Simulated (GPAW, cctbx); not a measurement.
# BaTiO₃: does the functional change the density? PBE, LDA, RPBE and r²SCAN

BaTiO₃ (space group P4mm, No. 99), a = 3.999 Å and c = 4.208 Å. The same cell was run with PBE, LDA, RPBE and r²SCAN in GPAW, and the bars show how far three structure factors of the conventional cell lie from those by PBE. The geometry is the one relaxed with PBE. Core electrons are frozen as in free atoms, for r²SCAN as in those by PBE.

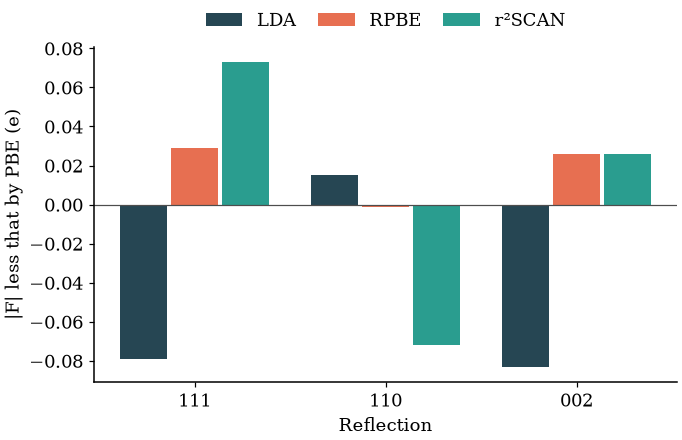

| functional | F(111) (e) | F(110) (e) | F(002) (e) |
| --- | --- | --- | --- |
| PBE | 45.174 | 56.400 | 70.522 |
| LDA | 45.095 | 56.415 | 70.439 |
| RPBE | 45.203 | 56.399 | 70.548 |
| r²SCAN | 45.247 | 56.328 | 70.548 |

The largest difference is −0.083 e, by LDA on 002. For comparison, bonding itself changes |F| of 002 by 0.423 e with PBE, so the choice of functional is a small correction to it.

Unless a measurement is named, the values are calculated.

Measured cost of the runs behind these results (BaTiO3), on shared hosts:

| program | run | level | atoms | k-mesh | cutoff | hardware | runs | wall time |
| --- | --- | --- | --- | --- | --- | --- | --- | --- |
| GPAW | SCF and density | PBE | 5 | 5×5×5 | 550 eV | 4 MPI ranks of Arm Neoverse V1 | 1 | 11 s |
| cctbx | structure factors | – | – | – | – | 1 thread of Arm Neoverse V1 | 4 | 0.24 to 0.27 s each |
| GPAW | SCF and density | LDA | 5 | 5×5×5 | 550 eV | 4 MPI ranks of Arm Neoverse V1 | 1 | 10 s |
| GPAW | SCF and density | RPBE | 5 | 5×5×5 | 550 eV | 4 MPI ranks of Arm Neoverse V1 | 1 | 11 s |
| GPAW | SCF and density | r2SCAN | 5 | 5×5×5 | 550 eV | 4 MPI ranks of Arm Neoverse V1 | 1 | 25 s |

Each time is that of one step. Some steps read the files of earlier runs, which need not all be listed here.
